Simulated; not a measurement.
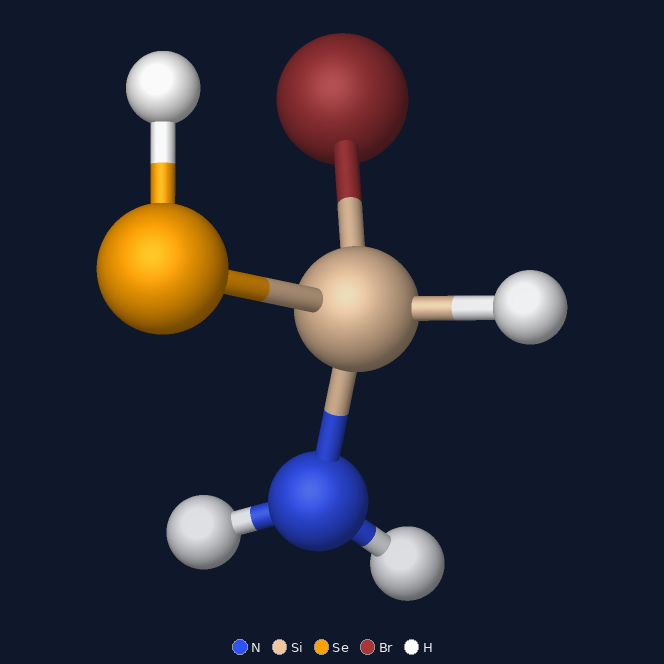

Rendered structure (ball-and-stick style).

Computed geometry: PBE0-D4/def2-TZVP optimisation.

Give the formula.

BrH₄NSeSi, 8 atoms: 1 bromine, 4 hydrogen, 1 nitrogen, 1 selenium and 1 silicon.

Describe its rings.

It has no ring.

What is the point group of this geometry?

C1.

More results for the same structure follow; atom numbers are the same in all pictures, views and colours differ.

Shape

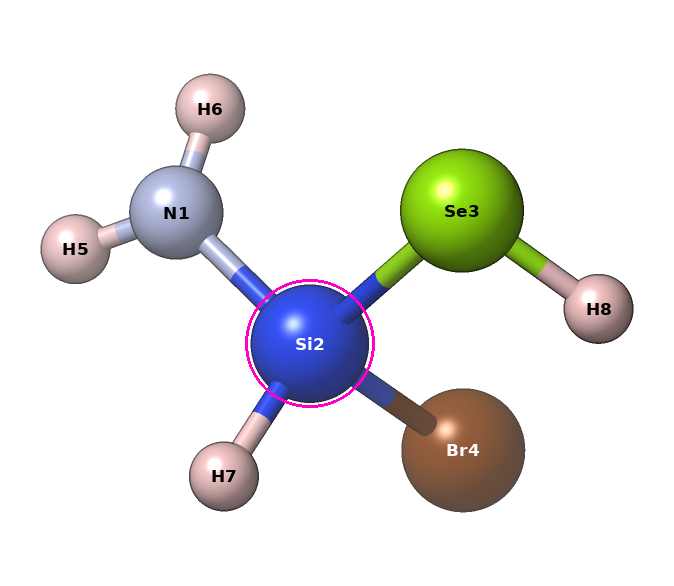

Distant atoms are faded towards the background colour. Circles mark the stereogenic atoms.

Assign CIP descriptors.

Si2: R (priorities Br4 > Se3 > N1 > H7).

Levels of theory compared

Program: an electronic-structure code.

Compare HOMO energy (eV) at these levels: CAM-B3LYP-D4/def2-TZVPP; HSE06 (plane-wave form)-D4/def2-TZVPP; PBE0-D4/def2-QZVPP; PBE0-D4/def2-TZVPP; r2SCAN-D4/def2-TZVPP; r2SCAN0-D4/def2-TZVPP; ωB97M-V/def2-QZVPP; ωB97M-V/def2-SVP.

```
                                level  HOMO energy (eV)
              CAM-B3LYP-D4/def2-TZVPP             −8.54
HSE06 (plane-wave form)-D4/def2-TZVPP             −6.87
                   PBE0-D4/def2-QZVPP             −7.29
                   PBE0-D4/def2-TZVPP             −7.27
                 r2SCAN-D4/def2-TZVPP             −6.40
                r2SCAN0-D4/def2-TZVPP             −7.46
                   ωB97M-V/def2-QZVPP             −9.46
                     ωB97M-V/def2-SVP             −9.27
```

Charges

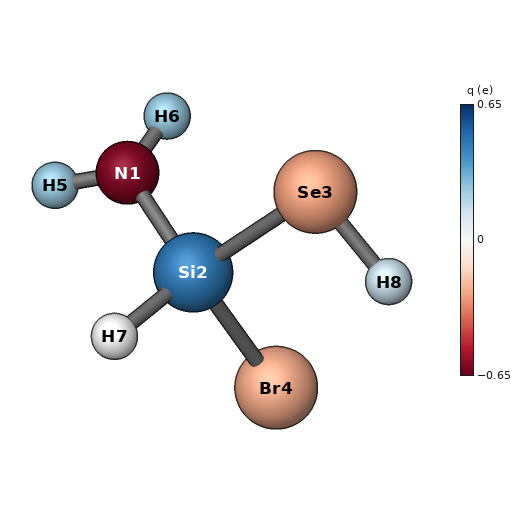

Atoms are coloured by their Mulliken charges. Method: RKS PBE0-D4/def2-TZVP.

Which atom carries the highest charge (most positive or least negative)?

Si2 (0.46 e).

And the lowest?

N1 (−0.60 e).

List the Mulliken charges.

```
atom  value (e)
  N1      −0.60
 Si2       0.46
 Se3      −0.26
 Br4      −0.24
  H5       0.25
  H6       0.25
  H7       0.00
  H8       0.15
```

Vibrations

Harmonic vibrations computed with RKS PBE0-D4/def2-TZVP at a stationary point of the same level.

How many vibrational modes are there, and where do they lie?

18 modes: 111, 174, 182, 227, 307, 371, 411, 466, 668, 705, 804, 896, 913, 1575, 2257, 2457, 3598, 3697 cm⁻¹.

Dipole moment

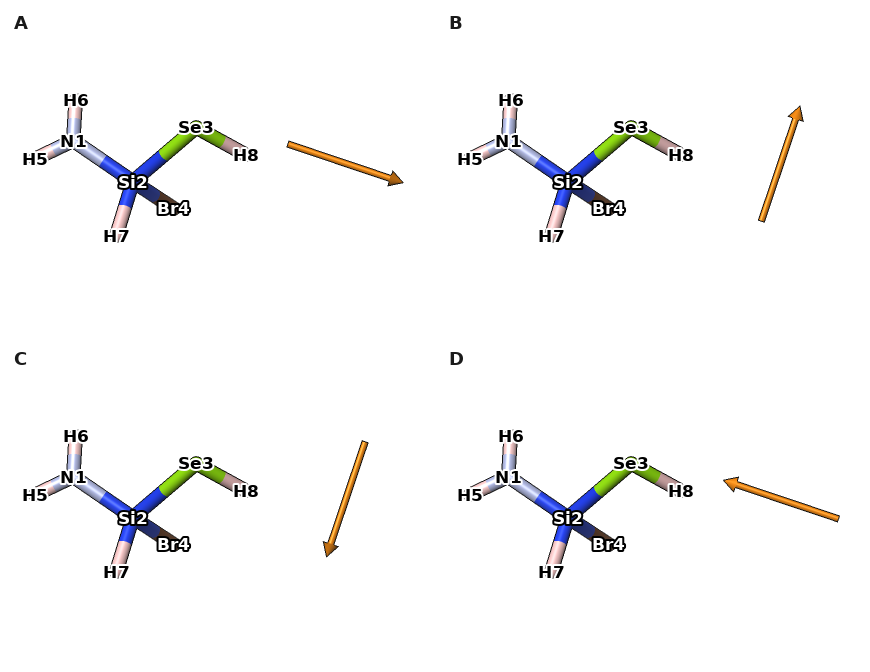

The same molecule four times, each with an arrow. Level of theory: RKS ωB97M-V/def2-TZVPP.

Which arrow points along the dipole moment, from the negative to the positive end?

D. The dipole moment is 1.70 D; it points from the side of H8 to the side of H5 (the outermost atoms at the two ends).

Mulliken values depend strongly on the basis set and can even reverse the polarity of a bond.

Time and hardware: 11 timed runs behind this (inputs of 8 atoms) took 4 s to 2.6 min of wall time each (median 7.5 s), on 4 threads of Arm Neoverse V1. Among them: PBE0-D4/def2-TZVPP single point, 4 s; r2SCAN-D4/def2-TZVPP single point, 6 s; r2SCAN0-D4/def2-TZVPP single point, 7.5 s; PBE0-D4/def2-QZVPP single point, 12 s; wB97M-V/def2-QZVPP single point, 25 s; PBE0-D4/def2-TZVP vibrational analysis, 2.6 min. Launch command: `dft run in.yaml --threads 4 --pin off --events-out ev --progress --plain --max-ram 10444MiB`. This isn't a like-for-like benchmark. The hosts were shared with other jobs. The program was a development build.
